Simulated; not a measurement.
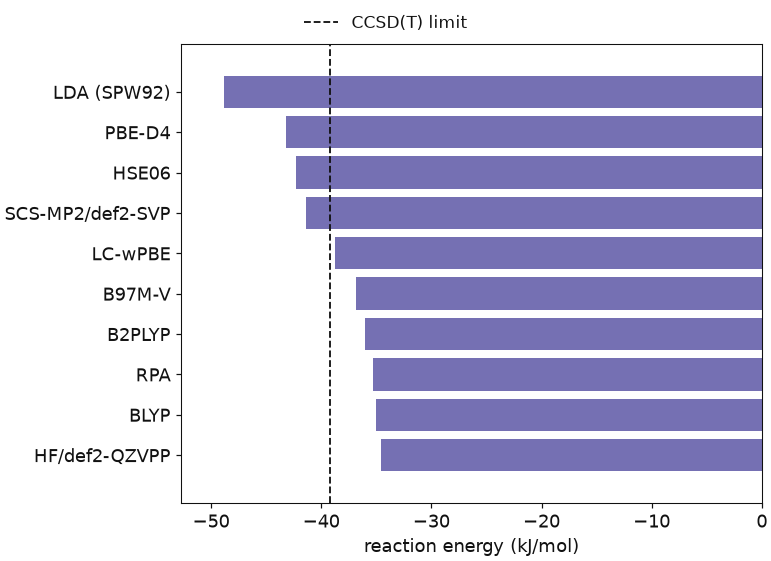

Electronic reaction energy of B₂H₄S₂ (BSBS) + C₂H₇AlO (CC[O][AlH2]) → C₂H₇BO (BOCC) + AlBH₄S₂ ([AlH2][S]BS) (SMILES in brackets) at several levels (functionals in def2-TZVPP unless a basis is named), isolated molecules at PBE0-D4 triple-zeta geometries, minima by their frequencies, no zero-point or thermal terms. The line is frozen-core CCSD(T) at the basis limit (MP2 extrapolated from triple and quadruple zeta, plus CCSD(T) less MP2 in a smaller set). B2PLYP and RPA hold a correlation term that converges slowly with the basis, so part of the distance to the limit is basis error. No dispersion term is added to HSE06, LC-wPBE, B2PLYP and BLYP. The distance of SCS-MP2/def2-SVP to the limit includes basis error.

### Which level comes closest to the line (CCSD(T) limit), and which misses most?

Closest LC-wPBE (−38.8 kJ/mol), against −39.2 kJ/mol; farthest LDA (SPW92) (−48.8 kJ/mol).

### What do zero-point energy and temperature add?

Zero-point change 4.0 kJ/mol; at 298.15 K and 1 bar the CCSD(T) limit plus thermal terms gives an enthalpy of reaction of −35.9 and a free energy of −33.9 kJ/mol (harmonic PBE0-D4 modes, ideal gas).

Caveats: one conformer of each flexible molecule.
